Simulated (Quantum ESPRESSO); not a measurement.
# Bands of 1T-PdS₂, 1 layer along high-symmetry lines

1T-PdS₂, 1 layer, a = 3.556 Å in the plane. The plot shows bands computed with PBE in Quantum ESPRESSO. Dots are the computed points. Zero is the top of the valence band.

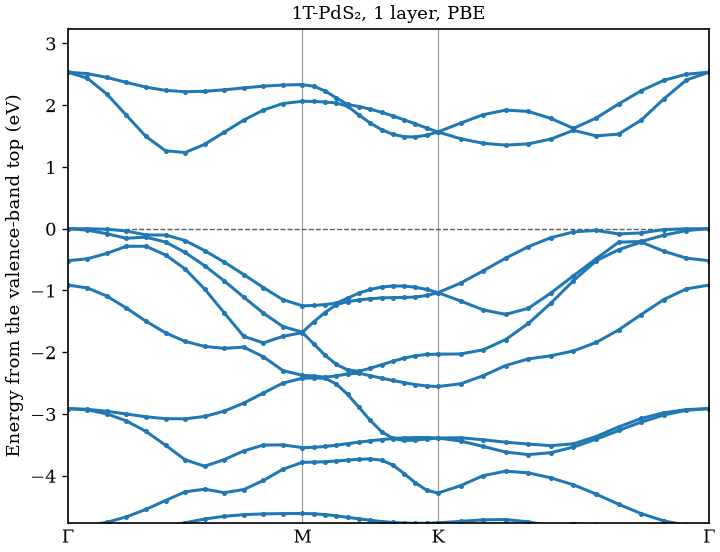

**Where on the path does the valence band peak?** At Γ.

**Where does the lowest empty state lie?** Between M and Γ (about 50 % of the way from M).

**Is the gap on this path direct, and how large is it?** Indirect, 1.23 eV; the smallest vertical gap is 1.36 eV.

Gaps from PBE tend to fall short of measured ones, often by a third or more. The run leaves out spin–orbit coupling, which splits some of these bands by up to a few tenths of an eV.

Measured cost of this study's runs, whether or not they are used above (Quantum ESPRESSO's pw.x, PBE, PdS2, 3 atoms, cutoff 40 Ry), all on 4 MPI ranks of Arm Neoverse V1, shared host:

| run | k-mesh | wall time |
| --- | --- | --- |
| SCF | 12×12×1 | 17 s |
| bands at fixed density | – | 22 s |

Each time is that of one step. Some steps read the files of earlier runs, which need not all be listed here.

[This study's Quantum ESPRESSO runs used version 7.5.]
